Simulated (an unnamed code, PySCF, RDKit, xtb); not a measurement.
# C3HBF: from the formula to a structure, part 2 of 2

Only the formula C3HBF is given (odd number of electrons). Aim: find the structure of lowest free energy at 298.15 K, then its properties.

xtb, the unnamed code and PySCF; isolated molecules. Earlier steps stand in the parts before.

## (10) c958 at MP2/def2-TZVPP

The input, input.yaml:

```yaml
basis:
  gaussian:
    orbitals: def2-TZVPP
crystal:
  periodic: [false, false, false]
  atoms:
    - {symbol: C, position_ang: [0.000000, 0.000000, -0.738654]}
    - {symbol: C, position_ang: [0.000000, 0.000000, 0.587007]}
    - {symbol: C, position_ang: [0.000000, 0.000000, -1.973967]}
    - {symbol: B, position_ang: [0.000000, 0.000000, 1.939559]}
    - {symbol: F, position_ang: [0.000000, 0.000000, 3.230295]}
    - {symbol: H, position_ang: [0.000000, 0.000000, -3.044239]}
magnetization:
  spin_polarized: true
  initial_magnetization: 1
correlation:
  method: mp2
  frozen_orbitals: {B: 1, H: 0, C: 1, F: 1}
```

Command:

```bash
$ dft run input.yaml --threads 1 --pin off --max-ram 2610MiB --events-out events.jsonl --progress --plain --runs-dir runs
```

Standard output (excerpt; [...] marks lines left out):

```text
Warning: RAYON_NUM_THREADS=1 ignored (pool sized by the plan → 1); use --threads N
Functional definition: HF
  name "HF"
[...]
1072 factors; integrals over basis functions are off by at most 1.5e-3 eV
[...]
mean field -6484.56136489 eV, -238.3032347660 hartree, gradient 2.9e-6 eV, S^2 1.036866; 4 other end points of the search recorded, 0 dependent functions left out
5 core orbitals not correlated: weight in the atoms' cores, before any rotation towards them, 1.000 or more for the frozen orbitals, at most 0.000 for the correlated occupied ones
reference -6484.56136489 eV, -238.3032347660 hartree; 12, 11 occupied and 152, 153 virtual orbitals, 1072 factors
second order -19.90113036 eV of doubles, -0.00000000 eV of singles
Total energy: -6504.46249524 eV, -239.0345878171 hartree
```

Wall time 11 s (1 thread of Arm Neoverse V1, shared host).

## (11) c345 at CCSD(T)/def2-SVP

The input, input.yaml:

```yaml
basis:
  gaussian:
    orbitals: def2-SVP
crystal:
  periodic: [false, false, false]
  atoms:
    - {symbol: C, position_ang: [0.500160, 0.323004, 1.095205]}
    - {symbol: C, position_ang: [1.347387, -0.640805, 1.291332]}
    - {symbol: C, position_ang: [0.129081, 1.324417, 0.202381]}
    - {symbol: B, position_ang: [1.276625, 0.547492, -0.268188]}
    - {symbol: F, position_ang: [2.188655, 0.307440, -1.167921]}
    - {symbol: H, position_ang: [-0.643139, 2.080872, 0.193610]}
magnetization:
  spin_polarized: true
  initial_magnetization: 1
correlation:
  method: ccsd_t
  frozen_orbitals: {B: 1, H: 0, C: 1, F: 1}
scf:
  omitted_lower_state_checks: [cluster_reference]
```

Command:

```bash
$ dft run input.yaml --threads 1 --pin off --max-ram 2610MiB --events-out events.jsonl --progress --plain --runs-dir runs
```

Standard output (excerpt; [...] marks lines left out):

```text
Warning: RAYON_NUM_THREADS=1 ignored (pool sized by the plan → 1); use --threads N
[... 2 set-up lines as earlier in the session ...]
[...]
758 factors; integrals over basis functions are off by at most 1.2e-3 eV
[...]
mean field -6476.07340935 eV, -237.9913081534 hartree, gradient 2.2e-6 eV, S^2 0.836993; 0 other end points of the search recorded, 0 dependent functions left out
5 core orbitals not correlated: weight in the atoms' cores, before any rotation towards them, 1.000 or more for the frozen orbitals, at most 0.000 for the correlated occupied ones
reference -6476.07340935 eV, -237.9913081534 hartree; 12, 11 occupied and 58, 59 virtual orbitals, 758 factors
second order -16.30941536 eV of doubles, -0.00000000 eV of singles
cycle   1  -16.45628301 eV  change   -1.5e-1 eV  update   1.1e-1
[...]
cycle  11  -17.09190638 eV  change   -1.2e-5 eV  update   2.2e-5
perturbative correction -0.68156042 eV, -0.0250468836 hartree
Total energy: -6493.84687615 eV, -238.6444710112 hartree
Checks for a lower state left out: cluster_reference
```

Run time: 14 s. Hardware: 1 thread of Arm Neoverse V1, shared host.

## (12) The ranking

Energies in kcal/mol from c958; G adds the thermal terms to the CCSD(T)/def2-SVP + MP2/def2-TZVPP - MP2/def2-SVP energy. The columns left of the relaxed level are at the tight-binding geometries.

```
label                SMILES     spin  GFN2-xTB  HF/STO-3G  r2SCAN-D4/def2-SVP  PBE0-D3(BJ)/pcseg-1  HF/def2-SVP  MP2/def2-SVP  CCSD(T)/def2-SVP + MP2/def2-TZVPP - MP2/def2-SVP     G  share at equilibrium     T1
 c958    [CH][C][C][B][F] ‡  doublet       0.0        0.0                 0.0                  0.0          0.0           0.0                                               0.0   0.0               100.0 %  0.038
 c345         [C]=C1[CH]B1F  doublet      40.3       26.4                23.9                 17.1         18.9           8.3                                              15.0  13.4               < 0.1 %  0.022
 c750  [F][B][C]1[C][CH]1 ‡  doublet      34.7       39.7                29.5                 26.9         34.0          20.1                                              28.6  26.3               < 0.1 %  0.020
```

‡ marks the bonded skeleton alone, with all bonds drawn single: no Lewis structure was assigned that passes a check against the bond lengths.

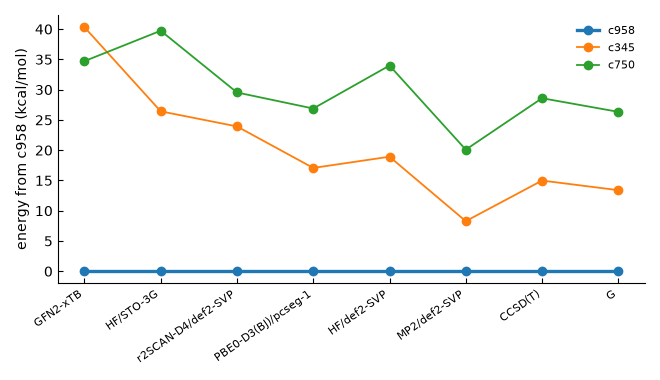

The finalists at each level, measured from c958.

Lowest found: c958, `[CH][C][C][B][F]` ‡, a doublet of point group C∞v. Bond lengths: C1–C2 1.326 Å, C1–C3 1.235 Å, C2–B4 1.353 Å, B4–F5 1.291 Å, C3–H6 1.070 Å. Angles: C1–C2–B4 180.0°, C2–C1–C3 180.0°, C2–B4–F5 180.0°, C1–C3–H6 180.0°.

```xyz
6

C     0.0000    0.0000   -0.7387
C     0.0000    0.0000    0.5870
C     0.0000    0.0000   -1.9740
B     0.0000    0.0000    1.9396
F     0.0000    0.0000    3.2303
H     0.0000    0.0000   -3.0442
```

‡ marks the bonded skeleton alone, with all bonds drawn single: no Lewis structure was assigned that passes a check against the bond lengths.

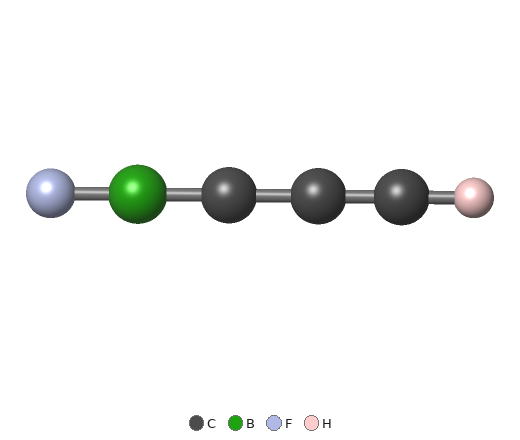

The lowest structure found, seen from a chosen angle (carbon dark grey, boron green, fluorine light blue, hydrogen pink).

## (13) Density, orbitals and dipole (PBE0/def2-TZVPD)

The input, input.yaml:

```yaml
crystal:
  periodic: [false, false, false]
  atoms:
    - {symbol: C, position_ang: [0.000000, 0.000000, -0.738654]}
    - {symbol: C, position_ang: [0.000000, 0.000000, 0.587007]}
    - {symbol: C, position_ang: [0.000000, 0.000000, -1.973967]}
    - {symbol: B, position_ang: [0.000000, 0.000000, 1.939559]}
    - {symbol: F, position_ang: [0.000000, 0.000000, 3.230295]}
    - {symbol: H, position_ang: [0.000000, 0.000000, -3.044239]}
basis:
  gaussian: {orbitals: def2-TZVPD}
magnetization: {spin_polarized: true, initial_magnetization: 1}
hamiltonian: {xc: {name: PBE0}}
output: {forces: true, orbitals: {seedname: orbitals}}
```

Command:

```bash
$ dft run input.yaml --threads 1 --pin off --max-ram 2610MiB --events-out events.jsonl --progress --plain --runs-dir runs
```

Standard output (excerpt; [...] marks lines left out):

```text
Warning: RAYON_NUM_THREADS=1 ignored (pool sized by the plan → 1); use --threads N
[... 2 set-up lines as earlier in the session ...]
[...]
935 factors; their error is unknown
[...]
mean field -6512.07072023 eV, -239.3141849284 hartree, gradient 8.6e-5 eV, S^2 0.771840; 0 other end points of the search recorded, 0 dependent functions left out
[...]
reference -6512.07075569 eV, -239.3141862317 hartree; 17, 16 occupied and 180, 181 virtual orbitals, 935 factors
Total energy: -6512.07075569 eV, -239.3141862317 hartree
Atom 0 at     0.000000     0.000000    -0.738654 Å, force     0.000000     0.000000    -0.206219 eV/Å
Atom 1 at     0.000000     0.000000     0.587007 Å, force    -0.000000     0.000000    -0.220933 eV/Å
Atom 2 at     0.000000     0.000000    -1.973967 Å, force     0.000000    -0.000000     0.284027 eV/Å
Atom 3 at     0.000000     0.000000     1.939559 Å, force     0.000000    -0.000000     0.195752 eV/Å
Atom 4 at     0.000000     0.000000     3.230295 Å, force    -0.000000     0.000000    -0.297056 eV/Å
Atom 5 at     0.000000     0.000000    -3.044239 Å, force    -0.000000    -0.000000     0.244430 eV/Å
Dipole moment:     0.000000     0.000000    -0.040168 e Å
```

Run time: 12 s. Hardware: 1 thread of Arm Neoverse V1, shared host.

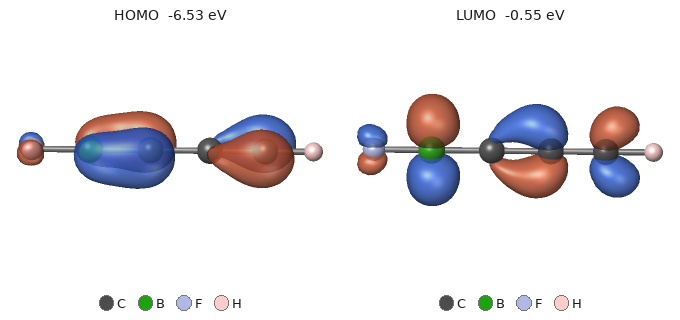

Frontier orbitals of this run (spin up), surfaces at ±0.2 Å^-3/2.

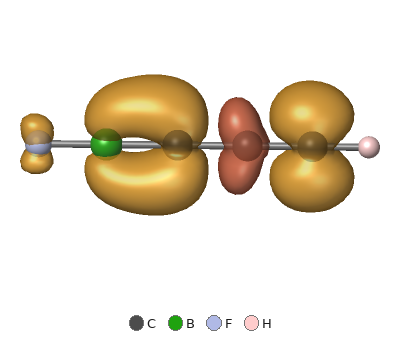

Spin density, surfaces at ±0.03 e/Å³.

## (14) Frequencies after a tight-binding relaxation (GFN2-xTB)

The input, start.xyz:

```xyz
6
c958
C      0.000000     0.000000    -0.738654
C      0.000000     0.000000     0.587007
C      0.000000     0.000000    -1.973967
B      0.000000     0.000000     1.939559
F      0.000000     0.000000     3.230295
H      0.000000     0.000000    -3.044239
```

Command:

```bash
$ xtb start.xyz --gfn 2 --ohess tight --uhf 1
```

Standard output (excerpt; [...] marks lines left out):

```text
* xtb version 6.7.1
[...]
          :  # basis functions                  21          :
[...]
          :  # electrons                        23          :
[...]
          :  Hamiltonian                  GFN2-xTB          :
[...]
          :  net charge                          0          :
          :  unpaired electrons                  1          :
[...]
   *** convergence criteria satisfied after 13 iterations ***
[...]
   *** GEOMETRY OPTIMIZATION CONVERGED AFTER 4 ITERATIONS ***
[...]
   *** convergence criteria satisfied after 3 iterations ***
[...]
         ::                     SUMMARY                     ::
         :::::::::::::::::::::::::::::::::::::::::::::::::::::
         :: total energy             -12.759483983913 Eh    ::
         :: gradient norm              0.000198616166 Eh/a0 ::
         :: HOMO-LUMO gap              4.243264415856 eV    ::
         ::.................................................::
         :: SCC energy               -13.003690990153 Eh    ::
         :: -> isotropic ES            0.033436923537 Eh    ::
         :: -> anisotropic ES          0.001583584233 Eh    ::
         :: -> anisotropic XC          0.007772998342 Eh    ::
         :: -> dispersion             -0.002631446569 Eh    ::
         :: repulsion energy           0.244207006241 Eh    ::
         :: add. restraining           0.000000000000 Eh    ::
         :: total charge              -0.000000000000 e     ::
         :::::::::::::::::::::::::::::::::::::::::::::::::::::
[...]
        12        1.5000           -0.3580867              -9.7440 (HOMO)
        13                         -0.2021496              -5.5008 (LUMO)
[...]
     #   Z          covCN         q      C6AA      α(0)
     1   6          1.962     0.021    30.521     8.922
     2   6          1.890    -0.143    35.159     9.577
     3   6          1.911    -0.091    33.613     9.363
     4   5          1.630     0.343    35.021    12.471
     5   9          0.722    -0.212    11.371     3.982
     6   1          0.928     0.082     1.955     2.186
[...]
          | TOTAL ENERGY              -12.759483983909 Eh   |
          | TOTAL ENTHALPY            -12.725208739446 Eh   |
          | TOTAL FREE ENERGY         -12.758193509008 Eh   |
          | GRADIENT NORM               0.000198472893 Eh/α |
[...]
```

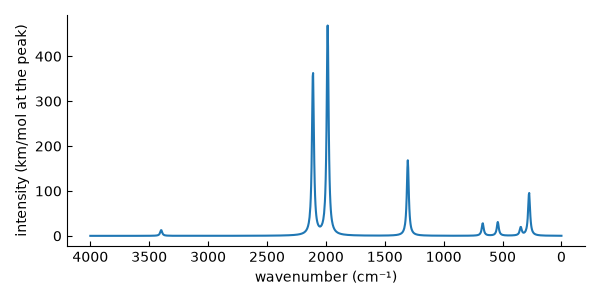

Harmonic infrared spectrum, unscaled, lines broadened by 10 cm⁻¹.

## (15) Electronic excitations (TD-CAM-B3LYP/def2-SVPD)

The input, input.xyz:

```xyz
6
C3HBF
C      0.000000     0.000000    -0.738654
C      0.000000     0.000000     0.587007
C      0.000000     0.000000    -1.973967
B      0.000000     0.000000     1.939559
F      0.000000     0.000000     3.230295
H      0.000000     0.000000    -3.044239
```

The input, input.py:

```python
# [CH]=C=C=BF
from pyscf import gto, dft, tdscf

mol = gto.Mole()
mol.atom = 'input.xyz'
mol.max_memory = 1860
mol.spin = 1
mol.basis = 'def2-svpd'
mol.verbose = 3
mol.build()

mf = dft.UKS(mol, xc='cam-b3lyp')
mf = mf.density_fit(auxbasis='def2-universal-jkfit')
mf.max_cycle = 100
mf.grids.level = 2
mf.kernel()
if not mf.converged:
    mf = mf.newton().run(mf.mo_coeff, mf.mo_occ)

e_final = mf.e_tot
print('E(%s) = %.9f' % ('CAM-B3LYP', e_final))

td = tdscf.TDA(mf)
td.nstates = 5
td.kernel()
td.analyze()
roots = td.e * 27.211386
osc = td.oscillator_strength()
print('state   eV      nm      f')
for i, (w, f) in enumerate(zip(roots, osc), 1):
    print('%3d %9.4f %8.1f %9.5f' % (i, w, 1239.842 / w, f))
```

Command:

```bash
$ OMP_NUM_THREADS=1 python input.py
```

Standard output:

```text
WARN: HOMO -0.232329535712663 >= LUMO -0.232329535712662

converged SCF energy = -239.216232136496  <S^2> = 0.77715681  2S+1 = 2.0269749
E(CAM-B3LYP) = -239.216232136
```

Time ran out before the run finished.

## (16) The cation at the same geometry (PBE0/def2-TZVPD)

Changes to input.yaml since step 13:

```diff
@@ -10,5 +10,6 @@
 basis:
-  gaussian: {orbitals: def2-TZVPD}
-magnetization: {spin_polarized: true, initial_magnetization: 1}
-hamiltonian: {xc: {name: PBE0}}
-output: {forces: true, orbitals: {seedname: orbitals}}
+  gaussian:
+    orbitals: def2-TZVPD
+hamiltonian:
+  xc: {name: PBE0}
+total_charge: 1
```

Command:

```bash
$ dft run input.yaml --threads 1 --pin off --max-ram 2610MiB --events-out events.jsonl --progress --plain --runs-dir runs
```

Standard output:

```text
Warning: RAYON_NUM_THREADS=1 ignored (pool sized by the plan → 1); use --threads N
[... 2 set-up lines as earlier in the session ...]
  parameter a = 0.25
  parameter kappa = 0.804
  parameter beta = 0.06672455060314922
  exchange = (1 - a)*pbe_x(kappa = kappa, mu = beta*pi^2/3) + a*exact_x
  correlation = pbe_c(beta = beta)
935 factors; their error is unknown
mean field evaluation 1: about -6493.7900 eV, gradient 7.1e1 eV
mean field evaluation 2: about -6483.1599 eV, gradient 1.0e2 eV
mean field evaluation 4: about -6502.2190 eV, gradient 1.2e1 eV
mean field evaluation 8: about -6502.6588 eV, gradient 1.3e-1 eV
mean field evaluation 16: about -6502.6708 eV, gradient 2.0e-4 eV
mean field -6502.67079546 eV, -238.9687440646 hartree, gradient 4.8e-5 eV, S^2 0.000000; 0 other end points of the search recorded, 0 dependent functions left out
reference -6502.67082757 eV, -238.9687452446 hartree; 16, 16 occupied and 181, 181 virtual orbitals, 935 factors
Total energy: -6502.67082757 eV, -238.9687452446 hartree
```

It took 6.6 s on 1 thread of Arm Neoverse V1, shared host.

Difference from the parent: 9.40 eV. Only this spin of the product was run; a higher spin can lie lower.

## (17) The anion at the same geometry (PBE0/def2-TZVPD)

Changes to input.yaml since step 16:

```diff
@@ -10,6 +10,6 @@
 basis:
-  gaussian:
-    orbitals: def2-TZVPD
-hamiltonian:
-  xc: {name: PBE0}
-total_charge: 1
+  gaussian: {orbitals: def2-TZVPD}
+total_charge: -1
+magnetization: {spin_polarized: false}
+hamiltonian: {xc: pbe0}
+scf: {lower_state_search: off}
```

Command:

```bash
$ dft run input.yaml --threads 1 --pin off --max-ram 2610MiB --events-out events.jsonl --progress --plain --runs-dir runs
```

Standard output (excerpt; [...] marks lines left out):

```text
Warning: RAYON_NUM_THREADS=1 ignored (pool sized by the plan → 1); use --threads N
[... 2 set-up lines as earlier in the session ...]
[...]
935 factors; their error is unknown
[...]
mean field -6514.06424388 eV, -239.3874455714 hartree, gradient 4.5e-6 eV, S^2 0.000000; 0 other end points of the search recorded, 0 dependent functions left out
reference -6514.06427811 eV, -239.3874468294 hartree; 17, 17 occupied and 180, 180 virtual orbitals, 935 factors
Total energy: -6514.06427811 eV, -239.3874468294 hartree
Checks for a lower state left out: stability, starts, cluster_reference, orbital_swaps, neighbouring_geometries, increment
```

Run time: 4.5 s. Hardware: 1 thread of Arm Neoverse V1, shared host.

Parent less the species with the added electron: 1.99 eV.

## (18) The quartet at the same geometry (PBE0/def2-TZVPD)

Changes to input.yaml since step 17:

```diff
@@ -11,5 +11,3 @@
   gaussian: {orbitals: def2-TZVPD}
-total_charge: -1
-magnetization: {spin_polarized: false}
+magnetization: {spin_polarized: true, initial_magnetization: 3}
 hamiltonian: {xc: pbe0}
-scf: {lower_state_search: off}
```

Command:

```bash
$ dft run input.yaml --threads 1 --pin off --max-ram 2610MiB --events-out events.jsonl --progress --plain --runs-dir runs
```

Standard output (excerpt; [...] marks lines left out):

```text
Warning: RAYON_NUM_THREADS=1 ignored (pool sized by the plan → 1); use --threads N
[... 7 set-up lines as earlier in the session ...]
935 factors; their error is unknown
mean field evaluation 1: about -6502.3314 eV, gradient 3.5e1 eV
mean field evaluation 2: about -6484.8180 eV, gradient 5.9e1 eV
mean field evaluation 4: about -6508.0358 eV, gradient 9.1e0 eV
mean field evaluation 8: about -6508.4998 eV, gradient 2.7e-1 eV
mean field evaluation 16: about -6508.5206 eV, gradient 1.5e-3 eV
mean field -6508.52058884 eV, -239.1837200061 hartree, gradient 6.1e-5 eV, S^2 3.785510; 0 other end points of the search recorded, 0 dependent functions left out
reference -6508.52062620 eV, -239.1837213792 hartree; 18, 15 occupied and 179, 182 virtual orbitals, 935 factors
Total energy: -6508.52062620 eV, -239.1837213792 hartree
```

Run time: 14 s. Hardware: 1 thread of Arm Neoverse V1, shared host.

It lies 3.55 eV above the doublet.

## (19) Stability of the SCF solution (PBE0/def2-SVP)

The input, run.py:

```python
# [CH]=C=C=BF
from pyscf import gto, dft

mol = gto.M(
    atom=[
    ('C', (0.000000, 0.000000, -0.738654)),
    ('C', (0.000000, 0.000000, 0.587007)),
    ('C', (0.000000, 0.000000, -1.973967)),
    ('B', (0.000000, 0.000000, 1.939559)),
    ('F', (0.000000, 0.000000, 3.230295)),
    ('H', (0.000000, 0.000000, -3.044239)),
],
    charge=0,
    max_memory=1860,
    basis='def2-svp',
    verbose=3,
    spin=1,
)

mf = dft.UKS(mol)
mf.xc = 'pbe0'
mf = mf.density_fit(auxbasis='def2-universal-jkfit')
mf.grids.level = 3
mf.max_cycle = 100
mf.kernel()
if not mf.converged:
    mf = mf.newton().run(mf.mo_coeff, mf.mo_occ)

e_tot = mf.e_tot
print('E = %.10f Eh' % e_tot)
mo_i, mo_e, stable_i, stable_e = mf.stability(internal=True, external=True, return_status=True)
print('stable: internal', stable_i, 'external', stable_e)
```

Command:

```bash
$ OMP_NUM_THREADS=1 python run.py
```

Standard output:

```text
WARN: HOMO -0.249317143887867 >= LUMO -0.249317143887867

converged SCF energy = -239.041053713941  <S^2> = 0.77144192  2S+1 = 2.0213282
E = -239.0410537139 Eh
<class 'pyscf.df.df_jk.DFUKS'> wavefunction is stable in the internal stability analysis
<class 'pyscf.df.df_jk.DFUKS'> wavefunction is stable in the real -> complex stability analysis
<class 'pyscf.df.df_jk.DFUKS'> wavefunction has an UHF/UKS -> GHF/GKS instability
stable: internal True external False
```

The stability test raises a flag; for an open shell a flag towards a general spinor solution can be the free rotation of the spin.

## (20) Summary of results

The summary covers parts 1 to 2.

```
                                                      quantity                                                                    value
                                        lowest structure found                                         [CH][C][C][B][F] ‡, doublet, C∞v
                                                 next finalist                        [C]=C1[CH]B1F, doublet, 13.4 kcal/mol higher in G
                     share at equilibrium, among the finalists                                                                  100.0 %
                                                        funnel  90 starts, 40 minima at GFN2-xTB, 4 screening runs, 3 relaxed, 3 ranked
harmonic wavenumbers, lowest and highest (PBE0-D3(BJ)/pcseg-1)                                                        127 and 3489 cm⁻¹
                           rotational constants, same geometry                                                             0.06421 cm⁻¹
                               dipole moment (PBE0/def2-TZVPD)                                                                   0.19 D
          HOMO energy (highest over α and β) (PBE0/def2-TZVPD)                                                                 -6.26 eV
           LUMO energy (lowest over α and β) (PBE0/def2-TZVPD)                                                                 -3.92 eV
            vertical ionisation energy (to the singlet cation)                                                                  9.40 eV
                                    vertical electron affinity                                                                  1.99 eV
                                 vertical quartet less doublet                                                                 +3.55 eV
```

In words: `[CH][C][C][B][F]` ‡ comes out lowest. The margin of 13.4 kcal/mol over the next finalist is beyond the usual error of the last level; it says nothing of structures that weren't ranked. GFN2-xTB, HF/STO-3G, r2SCAN-D4/def2-SVP, PBE0-D3(BJ)/pcseg-1, HF/def2-SVP and MP2/def2-SVP already put its bonding pattern lowest among the structures in one piece. The stability test raises a flag; for an open shell a flag towards a general spinor solution can be the free rotation of the spin. The search is not exhaustive (a finite list of starts, one conformer a finalist), so a lower isomer can't be ruled out. Patterns outside the rules of the enumeration were met only by chance.

‡ marks the bonded skeleton alone, with all bonds drawn single: no Lewis structure was assigned that passes a check against the bond lengths.
